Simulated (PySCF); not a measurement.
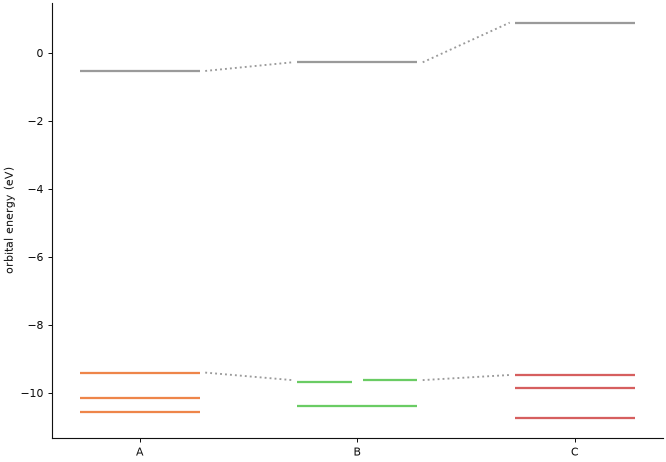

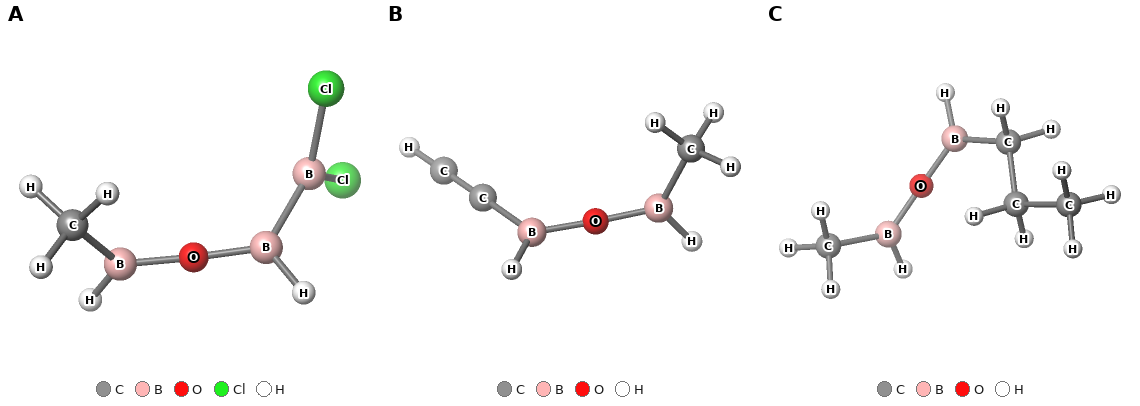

Related molecules: A is CH₅B₃Cl₂O, SMILES CBOBB(Cl)Cl; B is C₃H₆B₂O, SMILES C#CBOBC; C is C₄H₁₂B₂O, SMILES CBOBCCC. Frontier orbital energies, CAM-B3LYP/def2-SVPD in PySCF, at a GFN2-xTB geometry (no frequency check); drawn are at most three filled levels and, in grey, the LUMO with any level within 0.03 eV of it; dotted lines join the HOMOs and the LUMOs.

What does the change do to the frontier levels?

From A to B the HOMO falls by 0.22 eV and the LUMO rises by 0.25 eV, so the separation goes from 8.87 to 9.35 eV. From A to C the HOMO falls by 0.07 eV and the LUMO rises by 1.42 eV, so the separation goes from 8.87 to 10.37 eV.

Limits of at least one run: empty levels above zero depend strongly on the basis; one conformer of a flexible molecule; the tight-binding geometry is rougher than a DFT one and adds to the error.

Cost: 3 timed runs behind this (TDDFT CAM-B3LYP/def2-SVPD; inputs of 12 to 19 atoms) took 41 s to 1.8 min of wall time each, on one thread of Arm Neoverse N1. The hosts were shared with other jobs.
